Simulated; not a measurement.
# Gap series from Au(110) / 4.0 Å vacuum / Au(110), part 2 of 2

The current across several gaps between the same faces, first Au(110) / 4.0 Å vacuum / Au(110).

unnamed code; plane-wave DFT, PBE, PAW files; density and current solved under bias between two reservoirs (Landauer), atoms on ideal sites.

So far. Step 2 (Gap of 4.0 Å): I/V at 0.4 V is 0.2651 G0 per cell.

## (3) The sweep at 5.5 Å, gap 5.5 A, plane to plane

The electrodes are moved to 5.5 Å; the physical settings stay.

The cell differs from the one that the last finished run ended in (c 64.140 → 65.640 Å).

File input.yaml:

```yaml
crystal:
  lattice:
    - [2.8837582304, 0.0, 0.0]
    - [0.0, 4.07825, 0.0]
    - [0.0, 0.0, 65.640131686]
  atoms:
    - { symbol: Au, position: [0.0, 0.0, 0.1066420773] }
    - { symbol: Au, position: [0.5, 0.5, 0.1286085036] }
    - { symbol: Au, position: [0.0, 0.0, 0.1505749299] }
    - { symbol: Au, position: [0.5, 0.5, 0.1725413563] }
    - { symbol: Au, position: [0.0, 0.0, 0.1945077826] }
    - { symbol: Au, position: [0.5, 0.5, 0.2164742089] }
    - { symbol: Au, position: [0.0, 0.0, 0.2384406352] }
    - { symbol: Au, position: [0.5, 0.5, 0.2604070615] }
    - { symbol: Au, position: [0.0, 0.0, 0.2823734878] }
    - { symbol: Au, position: [0.5, 0.5, 0.3043399141] }
    - { symbol: Au, position: [0.0, 0.0, 0.3263063404] }
    - { symbol: Au, position: [0.5, 0.5, 0.3482727667] }
    - { symbol: Au, position: [0.0, 0.0, 0.370239193] }
    - { symbol: Au, position: [0.5, 0.5, 0.3922056193] }
    - { symbol: Au, position: [0.0, 0.0, 0.4141720456] }
    - { symbol: Au, position: [0.5, 0.5, 0.4361384719] }
    - { symbol: Au, position: [0.0, 0.0, 0.4581048982] }
    - { symbol: Au, position: [0.0, 0.0, 0.5418951018] }
    - { symbol: Au, position: [0.5, 0.5, 0.5638615281] }
    - { symbol: Au, position: [0.0, 0.0, 0.5858279544] }
    - { symbol: Au, position: [0.5, 0.5, 0.6077943807] }
    - { symbol: Au, position: [0.0, 0.0, 0.629760807] }
    - { symbol: Au, position: [0.5, 0.5, 0.6517272333] }
    - { symbol: Au, position: [0.0, 0.0, 0.6736936596] }
    - { symbol: Au, position: [0.5, 0.5, 0.6956600859] }
    - { symbol: Au, position: [0.0, 0.0, 0.7176265122] }
    - { symbol: Au, position: [0.5, 0.5, 0.7395929385] }
    - { symbol: Au, position: [0.0, 0.0, 0.7615593648] }
    - { symbol: Au, position: [0.5, 0.5, 0.7835257911] }
    - { symbol: Au, position: [0.0, 0.0, 0.8054922174] }
    - { symbol: Au, position: [0.5, 0.5, 0.8274586437] }
    - { symbol: Au, position: [0.0, 0.0, 0.8494250701] }
    - { symbol: Au, position: [0.5, 0.5, 0.8713914964] }
    - { symbol: Au, position: [0.0, 0.0, 0.8933579227] }
kpoints:
  mp_grid: { grid: [7, 5, 1] }
hamiltonian:
  xc: pbe
scf:
  occupations: { method: fermi_dirac, width: 0.1 }
  max_iter: 80
output:
  current_voltage:
    leads: [[7, 9], [24, 26]]
    bias: [0.4, 0.8]
    kmesh: [14, 10]
    de: 0.036
    electrode_ends: [16, 17]
  write_potential: true
  write_density: true
  volumetric_format: npy
```

Launch:

```console
$ dft run input.yaml --threads 4 --pin off --max-ram 15360MiB --backend cpu --events-out ev --progress --plain --runs-dir out
```

Numbers of over 12 decimals in the logs are rounded to 6 here.

What it wrote:

```text
[...]
Crystal: 34 atoms, lattice volume = 771.973 Å³
Basis set: ecut = 420 eV, 15095 PW (Γ)
Bands: 388, of which v1, the nominal top of the filled ones, is band 323 counted from 1 (322 counted from 0)
Symmetry: 8 space group operations
[...]
k-points: 12 of 35
[...]
SCF iter   1: F=—  HF=-447074.166536 eV  |F-HF|=—  |Δ(HF+E_count)|=         —  Δρ=4.36e-3  dr2=1.05e1  ethr=1.77e-3  ⟨swp⟩=5.9  Hψ=17274  notcnv=0  defer=323
[...]
SCF iter   8: F=-447073.955922 eV  HF=-447073.955922 eV  |F-HF|=5.53e-9  |Δ(HF+E_count)|=   5.88e-9  Δρ=1.30e-6  dr2=1.79e-8  ethr=1.55e-11  ⟨swp⟩=4.2  Hψ=11341  notcnv=0
SCF 1 converged in 8 iterations: F = -447073.955922 eV  dr2 = 1.79e-8
[...]
bias +0 V, iteration  1: dr2 1.67e-1 eV, mean Fermi level 14.2368 eV
bias +0 V, iteration  2: dr2 1.22e-2 eV, mean Fermi level 14.2355 eV
bias +0 V, iteration  3: dr2 4.82e-4 eV, mean Fermi level 14.2377 eV
bias +0 V, iteration  4: dr2 1.01e-5 eV, mean Fermi level 14.2376 eV
bias +0 V, iteration  5: dr2 1.35e-6 eV, mean Fermi level 14.2376 eV
bias +0 V, iteration  6: dr2 7.87e-8 eV, mean Fermi level 14.2376 eV
bias +0.4 V, iteration  1: dr2 4.17e1 eV, mean Fermi level 14.2367 eV
bias +0.4 V, iteration  2: dr2 3.77e0 eV, mean Fermi level 14.2341 eV
bias +0.4 V, iteration  3: dr2 1.99e-1 eV, mean Fermi level 14.2386 eV
bias +0.4 V, iteration  4: dr2 3.11e-3 eV, mean Fermi level 14.2380 eV
bias +0.4 V, iteration  5: dr2 1.70e-5 eV, mean Fermi level 14.2380 eV
bias +0.4 V, iteration  6: dr2 2.94e-6 eV, mean Fermi level 14.2379 eV
bias +0.4 V, iteration  7: dr2 1.54e-6 eV, mean Fermi level 14.2380 eV
bias +0.4 V, iteration  8: dr2 1.15e-7 eV, mean Fermi level 14.2380 eV
bias +0.4 V, iteration  9: dr2 7.12e-9 eV, mean Fermi level 14.2380 eV
bias +0.8 V, iteration  1: dr2 6.76e-5 eV, mean Fermi level 14.2382 eV
bias +0.8 V, iteration  2: dr2 6.39e-6 eV, mean Fermi level 14.2380 eV
bias +0.8 V, iteration  3: dr2 1.86e-6 eV, mean Fermi level 14.2380 eV
bias +0.8 V, iteration  4: dr2 1.31e-7 eV, mean Fermi level 14.2379 eV
bias +0.8 V, iteration  5: dr2 1.29e-8 eV, mean Fermi level 14.2379 eV
transmission: 144 of 1440 steps passed
transmission: 290 of 1440 steps passed
[...]
transmission: 1440 of 1440 steps passed
[...]
SCF converged after 8 iterations
Free energy (F): -447073.955922 eV
[...]
Internal energy: -447073.678919 eV  (E = F + TS)
E sigma→0 (E₀):  -447073.817421 eV
Entropy (-TS):   -0.277002 eV (-8.147 meV/atom)
Fermi energy:    14.220481 eV
[...]
--- Band table (eV; the first three rows and the last of 12) ---
  k-point 0: bands = [... 319 lower, 12.6394, 12.8337, 12.8790, 13.4751, 13.5314, 14.2103, 14.2779, 15.0675, ... 61 higher]
  k-point 1: bands = [... 319 lower, 12.5216, 12.7601, 12.7968, 13.3087, 13.3138, 13.4879, 13.5374, 13.9912, ... 61 higher]
  k-point 2: bands = [... 319 lower, 12.3839, 12.4563, 12.4608, 12.4768, 12.4768, 12.4774, 12.4774, 12.5488, ... 61 higher]
  k-point 11: bands = [... 319 lower, 15.1444, 15.5977, 15.6010, 15.7300, 15.7388, 16.2643, 16.2688, 16.3321, ... 61 higher]
--- Current–voltage curve ---
[...]
electrodes : end at 30.07 and 35.57 Å
  density    : 407 bands, filled at a thermal energy of 1.000e-1 eV; current at 300 K
[...]
At 0 V the conductance is 1.2797e-6 S, 1.0882e13 S/m².
```

Wall time 18 min (4 threads of Arm Neoverse V2, shared host); peak memory 8.2 GiB.

This step gave:

```yaml
free_energy: -447073.9559 eV
energy_at_zero_smearing: -447073.8174 eV
fermi_energy: 14.22 eV
conductance_at_0_v: 1.09e13 S/m²
conductance_at_0_v_per_cell: 0.01652 G₀
current_at_0p4_v: 5.08e-7 A
voltage_drop_at_0p4_v: 0.3940 V
current_at_0p8_v: 1.02e-6 A
voltage_drop_at_0p8_v: 0.7884 V
i_v_at_the_lowest_positive_bias_per_cell: 0.01640 G₀
```

Cell area 11.761 Å². Table of current through one cell, I by bias:

```tsv
bias (V)	current through one cell, I (μA)
0.000	0
0.400	0.508
0.800	1.02
```

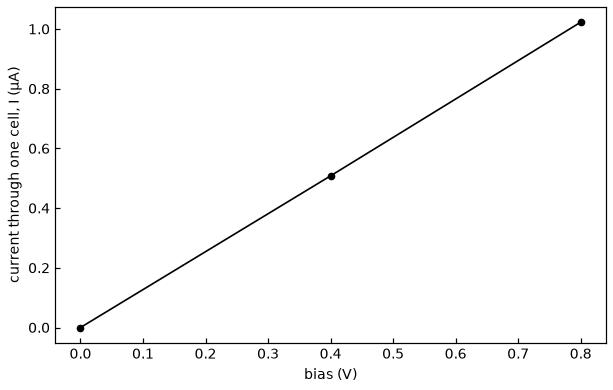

Current through one cell, I against bias.

Curves for up to five of the biases; the window between the two Fermi levels is ±V/2. The transmission per spin, zone mean by energy, zero at the mean Fermi level; read off at these points:

```tsv
energy (eV)	0 V	0.4 V	0.8 V
-0.684	-	-	0.00762
-0.576	-	-	0.0113
-0.468	-	0.0119	0.0127
-0.360	-	0.0140	0.0134
-0.252	0.0136	0.0149	0.0143
-0.216	0.0148	0.0156	0.0147
-0.144	0.0139	0.0162	0.0149
-0.036	0.0171	0.0159	0.0164
0.000	0.0155	0.0170	0.0176
0.036	0.0167	0.0176	0.0163
0.144	0.0178	0.0180	0.0171
0.252	0.0184	0.0185	0.0171
0.360	-	0.0201	0.0204
0.468	-	0.0212	0.0215
0.576	-	-	0.0219
0.684	-	-	0.0240
```

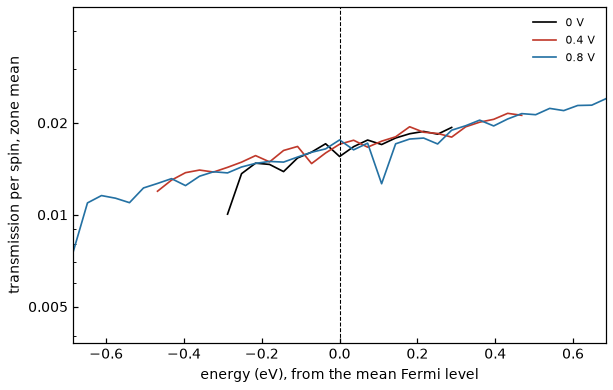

Transmission per spin, zone mean against energy.

Open channels of the leads at 0 V, zone mean against energy, zero at the Fermi level:

```tsv
energy (eV)	channels left	channels right
-0.288	1.29	1.29
-0.252	1.36	1.36
-0.216	1.36	1.36
-0.180	1.39	1.39
-0.144	1.39	1.39
-0.108	1.42	1.42
-0.072	1.42	1.42
-0.036	1.42	1.42
0.000	1.45	1.45
0.036	1.42	1.42
0.072	1.42	1.42
0.108	1.42	1.42
0.144	1.42	1.42
0.180	1.44	1.44
0.216	1.42	1.42
0.252	1.44	1.44
0.288	1.44	1.44
```

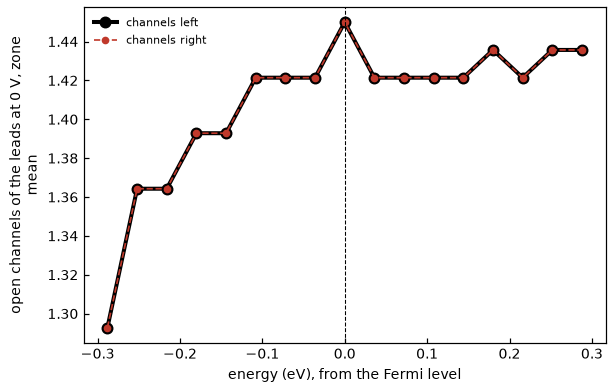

Open channels of the leads at 0 V, zone mean, plotted against energy.

Table of Hartree potential energy less that at 0 V, planar mean by z:

```tsv
z (Å)	0.4 V (eV)	0.8 V (eV)
0	-0.00328	-0.0069
5	0.173	0.345
10	0.199	0.399
15	0.199	0.397
20	0.198	0.395
25	0.199	0.397
30	0.196	0.392
35	-0.191	-0.382
40	-0.197	-0.394
45	-0.195	-0.391
50	-0.198	-0.397
55	-0.199	-0.398
60	-0.192	-0.382
65	-0.0263	-0.0526
```

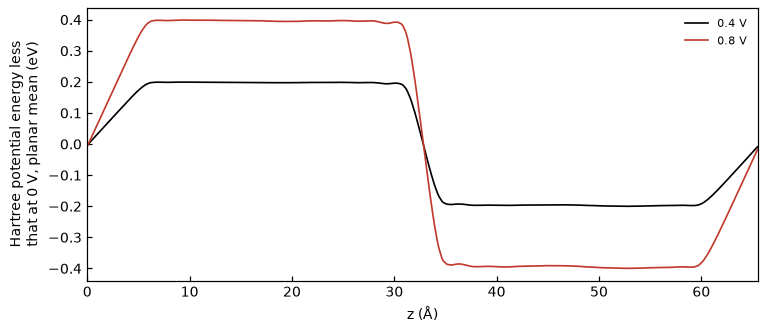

Hartree potential energy less that at 0 V, planar mean against z.

I/V at 0.4 V is 0.01640 G0 per cell, against 0.2651 at 4 Å.

By hand for the two widest gaps: β = ln(0.265/0.0164) / (5.5 − 4) Å = 1.86 Å⁻¹, and ħ²β²/8m = 0.9525 eV Å² × β² = 3.28 eV.

## (4) Differences of the sweep at 4.0 Å

This step: plane-wave DFT, PBE, PAW files; density and current solved under bias between two reservoirs (Landauer), differences of the sweep.

dI/dV by differences against bias:

```tsv
bias (V)	dI/dV by differences (G0 a cell)
0.200	0.265
0.600	0.259
```

## (5) Differences of the sweep at 5.5 Å

Table of dI/dV by differences by bias:

```tsv
bias (V)	dI/dV by differences (G0 a cell)
0.200	0.0164
0.600	0.0166
```

## (6) The decay with the gap

This step: plane-wave DFT, PBE, PAW files; density and current solved under bias between two reservoirs (Landauer), atoms on ideal sites; fit of ln against the gap.

Table of conductance at 0 V by gap:

```tsv
gap (Å)	conductance at 0 V (S/m²)
4.000	1.8e14
5.500	1.1e13
```

Current at 0.8 V against gap:

```tsv
gap (Å)	current at 0.8 V (μA)
4.000	16.2
5.500	1.02
```

## (7) Results

| Item | Value |
| --- | --- |
| I/V at 0.4 V, gap 4 Å | 0.2651 G0 per cell |
| I/V at 0.4 V, gap 5.5 Å | 0.01640 G0 per cell |
| decay constant β between the two widest gaps | 1.86 Å⁻¹ |
| apparent barrier ħ²β²/8m from the widest gaps | 3.28 eV |

In words: Between the two widest gaps the current (at 0.4 V) falls by a factor of 6.4 per ångström (β = 1.9 Å⁻¹), an apparent barrier of 3.3 eV. The gaps are counted from plane to plane of nuclei. An apparent barrier under the work function is expected while the two surface potentials overlap. At 0.8 V the share of the bias that falls between the cuts in the two leads rises from 84 % at 4 Å to 98.5 % at 5.5 Å. On every other k-point the current at 4 Å differs by up to 2.3 % (at 0.4 V), a sign, though no proof, that the mesh serves. Spin-orbit coupling is left out, which matters for Au.

[Logs are printed without paths, hosts, clocks, repeated set-up lines and the standing remarks that a program may print on its own settings, such as how far it seeks lower states.]

[Hosts, paths, dates, database ids (printed as entryN), source tags and the programs' standing remarks are cut or masked in the printed files.]
